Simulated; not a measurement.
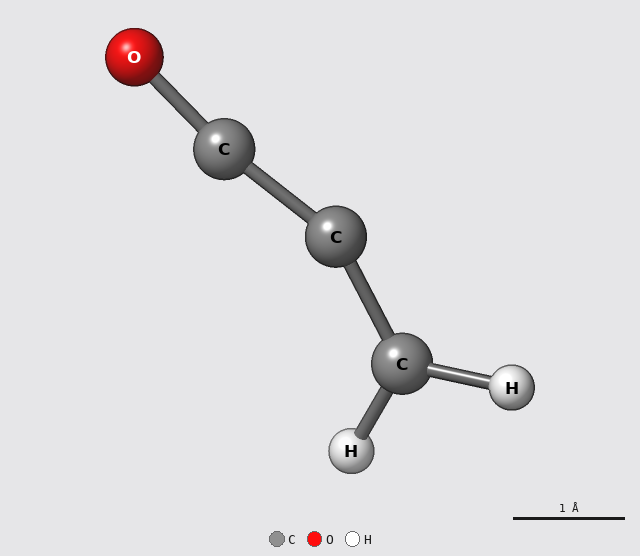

The picture shows the input geometry.

Input file:

```yaml
crystal:
  periodic: [false, false, false]
  atoms:
    - {symbol: C, position_ang: [-0.398892, 0.966925, -0.064239]}
    - {symbol: C, position_ang: [0.074818, -0.192585, 0.345191]}
    - {symbol: C, position_ang: [0.566437, -1.359282, 0.095614]}
    - {symbol: O, position_ang: [1.014224, -2.432196, 0.054870]}
    - {symbol: H, position_ang: [-0.483190, 1.227154, -1.119223]}
    - {symbol: H, position_ang: [-0.731197, 1.725883, 0.641488]}
basis:
  gaussian: {orbitals: def2-SVP}
hamiltonian: {xc: {name: BLYP}, dispersion: d3bj}
md: {timestep: 0.5 fs, n_steps: 30, ensemble: nvt_nose_hoover, temperature: 500, initial_velocities: maxwell_boltzmann, seed: 245}
```

Command:

```sh
dft run in.yaml --threads 2 --pin off --events-out ev --progress --plain --max-ram 4352MiB
```

Output (its end):

```
mean field -5182.91302133 eV, -190.4685404291 hartree, gradient 1.7e-5 eV, S^2 0.000000; 1 other end points of the search recorded, 0 dependent functions left out
the calculation of the forces begins
reference -5182.91324559 eV, -190.4685486708 hartree; 14, 14 occupied and 52, 52 virtual orbitals, 733 factors
md step    30: t =    15.00 fs  T =   367.9 K  F+E_penalty+E_count = -5183.09870073 eV  E_kin = 0.190213 eV  conserved = -5182.90944041 eV  (27 SCF iters)
Total energy: -5183.09892499 eV, -190.4753722629 hartree
Atom 0 at    -0.421727     0.996298    -0.115382 Å, force     0.057315    -0.527143     0.539198 eV/Å
Atom 1 at     0.082513    -0.150587     0.410534 Å, force     0.437386    -1.413446    -0.399756 eV/Å
Atom 2 at     0.589158    -1.376221     0.188482 Å, force    -0.439493     1.285615    -0.849191 eV/Å
Atom 3 at     1.015956    -2.475124    -0.013518 Å, force    -0.373268     0.941622     0.766610 eV/Å
Atom 4 at    -0.443076     1.212187    -1.208045 Å, force     0.066056    -0.061950     0.185463 eV/Å
Atom 5 at    -0.889131     1.773610     0.539984 Å, force     0.252006    -0.224698    -0.242324 eV/Å
Dipole moment:    -0.153548     0.374606    -0.156258 e Å
```

The run converged.

Time and hardware: the run behind this (6 atoms in its input) took 17 s on 2 threads of AMD EPYC 7R32. The host was shared, and the program was a development build.
